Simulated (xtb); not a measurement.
# Energy and gradient calculation, with input and output: C3H6SSi (charge +1)

The run: energy and gradient calculation of C3H6SSi, charge +1, multiplicity 2. Method and program: GFN2-xTB (xtb 6.7.1).

The geometry is that of the parent species in another charge or spin state. The geometry comes from this level: GFN2-xTB.

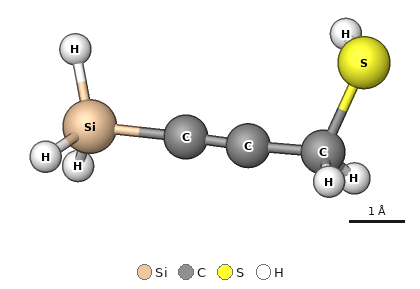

**Figure 1.** The input geometry (ball-and-stick view, seen at a tilt).

Input (mol.xyz)
```
11
start
Si    -2.321870    -0.444930     0.834500
C     -0.565820    -0.063290     0.408820
C      0.585710     0.199140     0.166180
C      1.944710     0.501150    -0.197100
S      2.123380     0.725220    -2.021270
H     -2.868760     0.694410     1.573660
H     -3.051210    -0.661580    -0.416810
H     -2.329130    -1.656620     1.657840
H      2.625780    -0.294310     0.112230
H      2.265300     1.450570     0.235010
H      1.591910    -0.449750    -2.353070
```

File xtb.inp
```
$chrg 1
$spin 1
$scc
   guess=sad
$end
```

Hardware: 1 thread of Intel Xeon (Granite Rapids), 128 GiB of memory available, shared host.

Command:
```bash
xtb mol.xyz --grad --dipole --etemp 100 -I xtb.inp > out.txt 2> xtb.err
```

Log
```
* xtb version 6.7.1
   ID    Z sym.   atoms
    1   14 Si     1
    2    6 C      2-4
    3   16 S      5
    4    1 H      6-11

           -------------------------------------------------
          |                Calculation Setup                |
           -------------------------------------------------

          program call               : xtb mol.xyz --grad --dipole --etemp 100 -I xtb.inp
          coordinate file            : mol.xyz
          omp threads                :                     1

           -------------------------------------------------
          |                 G F N 2 - x T B                 |
           -------------------------------------------------

      * Hamiltonian:
        H0-scaling (s, p, d)           1.850000    2.230000    2.230000
        zeta-weighting                 0.500000
      * Dispersion:
        s8                             2.700000
        a1                             0.520000
        a2                             5.000000
        s9                             5.000000
      * Repulsion:
        kExp                           1.500000    1.000000
        rExp                           1.000000
      * Coulomb:
        alpha                          2.000000
        third order                    shell-resolved
        anisotropic                    true
        a3                             3.000000
        a5                             4.000000
        cn-shift                       1.200000
        cn-exp                         4.000000
        max-rad                        5.000000

          ...................................................
          :                      SETUP                      :
          :.................................................:
          :  # basis functions                  38          :
          :  # atomic orbitals                  36          :
          :  # shells                           18          :
          :  # electrons                        27          :
          :  max. iterations                   250          :
          :  Hamiltonian                  GFN2-xTB          :
          :  restarted?                      false          :
          :  GBSA solvation                  false          :
          :  PC potential                    false          :
          :  electronic temp.          100.0000000     K    :
          :  accuracy                    1.0000000          :
          :  -> integral cutoff          0.2500000E+02      :
          :  -> integral neglect         0.1000000E-07      :
          :  -> SCF convergence          0.1000000E-05 Eh   :
          :  -> wf. convergence          0.1000000E-03 e    :
          :  Broyden damping             0.4000000          :
          :  net charge                          1          :
          :  unpaired electrons                  1          :
          ...................................................

 iter      E             dE          RMSdq      gap      omega  full diag
   1    -13.9805175 -0.139805E+02  0.818E+00    3.30       0.0  T
   2    -14.0372914 -0.567739E-01  0.616E+00    3.99       1.0  T
   3    -14.0710366 -0.337452E-01  0.351E+00    4.15       1.0  T
   4    -14.0140574  0.569793E-01  0.492E+00    4.13       1.0  T
   5    -14.0978042 -0.837469E-01  0.286E+00    4.43       1.0  T
   6    -14.0973624  0.441869E-03  0.275E+00    4.21       1.0  T
   7    -14.1053394 -0.797699E-02  0.207E+00    4.33       1.0  T
   8    -14.1115643 -0.622493E-02  0.182E+00    4.40       1.0  T
   9    -14.1159004 -0.433614E-02  0.135E+00    4.40       1.0  T
  10    -14.1254602 -0.955975E-02  0.282E-01    4.42       1.0  T
  11    -14.1254536  0.654099E-05  0.284E-01    4.42       1.0  T
  12    -14.1255337 -0.801132E-04  0.235E-01    4.41       1.0  T
  13    -14.1248640  0.669776E-03  0.438E-01    4.40       1.0  T
  14    -14.1255733 -0.709307E-03  0.178E-01    4.41       1.0  T
  15    -14.1257108 -0.137483E-03  0.102E-01    4.40       1.0  T
  16    -14.1257405 -0.297509E-04  0.433E-02    4.41       1.0  T
  17    -14.1257422 -0.164095E-05  0.289E-02    4.41       1.0  T
  18    -14.1257420  0.120861E-06  0.160E-02    4.40       1.9  T
  19    -14.1257428 -0.800778E-06  0.743E-03    4.41       4.1  T
  20    -14.1257429 -0.830815E-07  0.354E-03    4.41       8.5  T
  21    -14.1257430 -0.578911E-07  0.188E-03    4.41      16.0  T
  22    -14.1257430 -0.102042E-07  0.101E-03    4.41      29.7  T
  23    -14.1257430 -0.343913E-08  0.602E-04    4.41      50.1  T
  24    -14.1257430 -0.143462E-08  0.187E-04    4.41     161.2  T

   *** convergence criteria satisfied after 24 iterations ***

         #    Occupation            Energy/Eh            Energy/eV
      -------------------------------------------------------------
         1        2.0000           -0.9189612             -25.0062
       ...           ...                  ...                  ...
         8        2.0000           -0.6592010             -17.9378
         9        2.0000           -0.6089522             -16.5704
        10        2.0000           -0.6051104             -16.4659
        11        2.0000           -0.6037553             -16.4290
        12        2.0000           -0.5819785             -15.8364
        13        1.9665           -0.5780350             -15.7291
        14        1.0335           -0.5759055             -15.6712 (HOMO)
        15                         -0.4140192             -11.2660 (LUMO)
        16                         -0.3885425             -10.5728
        17                         -0.3669177              -9.9843
        18                         -0.3469634              -9.4414
        19                         -0.3194101              -8.6916
       ...                                ...                  ...
        36                          1.1517944              31.3419
      -------------------------------------------------------------
                  HL-Gap            0.1618864 Eh            4.4052 eV
             Fermi-level           -0.5359663 Eh          -14.5844 eV

 SCC (total)                   0 d,  0 h,  0 min,  0.007 sec
 SCC setup                      ...        0 min,  0.000 sec (  0.865%)
 Dispersion                     ...        0 min,  0.000 sec (  0.465%)
 classical contributions        ...        0 min,  0.000 sec (  0.191%)
 integral evaluation            ...        0 min,  0.001 sec ( 11.659%)
 iterations                     ...        0 min,  0.005 sec ( 64.480%)
 molecular gradient             ...        0 min,  0.001 sec ( 21.270%)
 printout                       ...        0 min,  0.000 sec (  0.980%)

         :::::::::::::::::::::::::::::::::::::::::::::::::::::
         ::                     SUMMARY                     ::
         :::::::::::::::::::::::::::::::::::::::::::::::::::::
         :: total energy             -13.900173311625 Eh    ::
         :: gradient norm              0.026906340546 Eh/a0 ::
         :: HOMO-LUMO gap              4.405152567606 eV    ::
         ::.................................................::
         :: SCC energy               -14.125738429743 Eh    ::
         :: -> isotropic ES            0.099054098694 Eh    ::
         :: -> anisotropic ES         -0.010304790343 Eh    ::
         :: -> anisotropic XC          0.012194025826 Eh    ::
         :: -> dispersion             -0.005892247440 Eh    ::
         :: repulsion energy           0.225565118118 Eh    ::
         :: add. restraining           0.000000000000 Eh    ::
         :: total charge               1.000000000000 e     ::
         :::::::::::::::::::::::::::::::::::::::::::::::::::::

           -------------------------------------------------
          |                Property Printout                |
           -------------------------------------------------

    * Orbital Energies and Occupations

         #    Occupation            Energy/Eh            Energy/eV
      -------------------------------------------------------------
         1        2.0000           -0.9189612             -25.0062
         2        2.0000           -0.8925817             -24.2884
         3        2.0000           -0.8137620             -22.1436
         4        2.0000           -0.7842726             -21.3411
         5        2.0000           -0.7128800             -19.3985
         6        2.0000           -0.7024910             -19.1158
         7        2.0000           -0.6809902             -18.5307
         8        2.0000           -0.6592010             -17.9378
         9        2.0000           -0.6089522             -16.5704
        10        2.0000           -0.6051104             -16.4659
        11        2.0000           -0.6037553             -16.4290
        12        2.0000           -0.5819785             -15.8364
        13        1.9665           -0.5780350             -15.7291
        14        1.0335           -0.5759055             -15.6712 (HOMO)
        15                         -0.4140192             -11.2660 (LUMO)
        16                         -0.3885425             -10.5728
        17                         -0.3669177              -9.9843
        18                         -0.3469634              -9.4414
        19                         -0.3194101              -8.6916
        20                         -0.3128876              -8.5141
        21                         -0.3033270              -8.2539
        22                         -0.2024620              -5.5093
        23                         -0.1958892              -5.3304
        24                         -0.1900041              -5.1703
        25                         -0.1846682              -5.0251
       ...                                ...                  ...
        36                          1.1517944              31.3419
      -------------------------------------------------------------
                  HL-Gap            0.1618864 Eh            4.4052 eV
             Fermi-level           -0.5359663 Eh          -14.5844 eV

     #   Z          covCN         q      C6AA      α(0)
     1  14 Si       3.636     0.487    97.973    18.985
     2   6 C        1.862    -0.097    33.827     9.395
     3   6 C        2.011     0.011    30.733     8.953
     4   6 C        3.795    -0.033    21.162     6.551
     5  16 S        1.939     0.149   135.114    19.564
     6   1 H        0.918     0.021     2.718     2.579
     7   1 H        0.918    -0.014     3.316     2.848
     8   1 H        0.918    -0.004     3.134     2.769
     9   1 H        0.924     0.148     1.405     1.853
    10   1 H        0.925     0.139     1.470     1.896
    11   1 H        0.923     0.193     1.135     1.666

 Mol. C6AA /au·bohr⁶  :       2115.070925
 Mol. C8AA /au·bohr⁸  :      78305.152146
 Mol. α(0) /au        :         77.058014

Wiberg/Mayer (AO) data.
largest (>0.10) Wiberg bond orders for each atom

 ---------------------------------------------------------------------------
     #   Z sym  total        # sym  WBO       # sym  WBO       # sym  WBO
 ---------------------------------------------------------------------------
     1  14 Si   3.483 --     2 C    0.929     7 H    0.849     8 H    0.831
                             6 H    0.788
     2   6 C    3.909 --     3 C    2.691     1 Si   0.929     5 S    0.117
     3   6 C    3.960 --     2 C    2.691     4 C    1.090
     4   6 C    3.961 --     3 C    1.090     5 S    0.998    10 H    0.924
                             9 H    0.898
     5  16 S    2.191 --     4 C    0.998    11 H    0.953     2 C    0.117
     6   1 H    0.889 --     1 Si   0.788
     7   1 H    0.948 --     1 Si   0.849
     8   1 H    0.931 --     1 Si   0.831
     9   1 H    0.965 --     4 C    0.898
    10   1 H    0.978 --     4 C    0.924
    11   1 H    0.963 --     5 S    0.953
 ---------------------------------------------------------------------------

Topologies differ in total number of bonds
Writing topology from bond orders to xtbtopo.mol

molecular dipole:
                 x           y           z       tot (Debye)
 q only:        0.354      -0.028      -0.565
   full:        0.318      -0.116      -0.511       1.557
molecular quadrupole (traceless):
                xx          xy          yy          xz          yz          zz
 q only:       14.686       4.366     -11.478     -12.046      -0.619      -3.208
  q+dip:       17.489       4.574     -12.160     -12.563       0.093      -5.329
   full:       15.774       4.113     -11.632     -12.200       0.373      -4.143

           -------------------------------------------------
          | TOTAL ENERGY              -13.900173311625 Eh   |
          | GRADIENT NORM               0.026906340546 Eh/α |
          | HOMO-LUMO GAP               4.405152567606 eV   |
           -------------------------------------------------

------------------------------------------------------------------------
------------------------------------------------------------------------
 total:
 *  cpu-time:     0 d,  0 h,  0 min,  0.013 sec
 * ratio c/w:     1.000 speedup
 SCF:
 *  cpu-time:     0 d,  0 h,  0 min,  0.007 sec
 * ratio c/w:     1.000 speedup
```

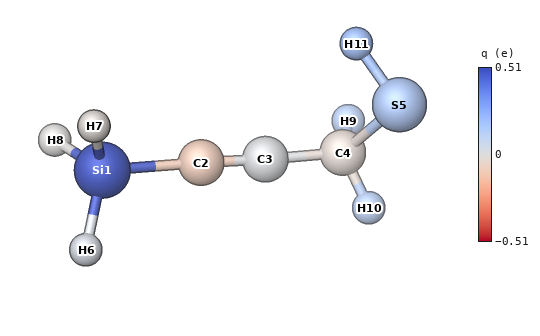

**Figure 2.** Mulliken charges, as the colour of each atom (ball-and-stick view, seen at a tilt; atoms are numbered from 1 in the order of the input). By element: Si +0.49, C −0.10 to +0.01, S +0.15 and H −0.01 to +0.19 e.

Key numbers

- outcome: converged
- electrons treated: 27
- total energy: −13.900173 hartree
- dispersion energy: −0.005892 hartree
- basis functions: 38
- largest force: 0.918 eV/Å
- peak memory: 0.068 GiB

Settings chosen away from the usual ones: method = gfn2-xtb; task = gradient; x = {"etemp": 100, "guess": "sad"}; partner = cation.
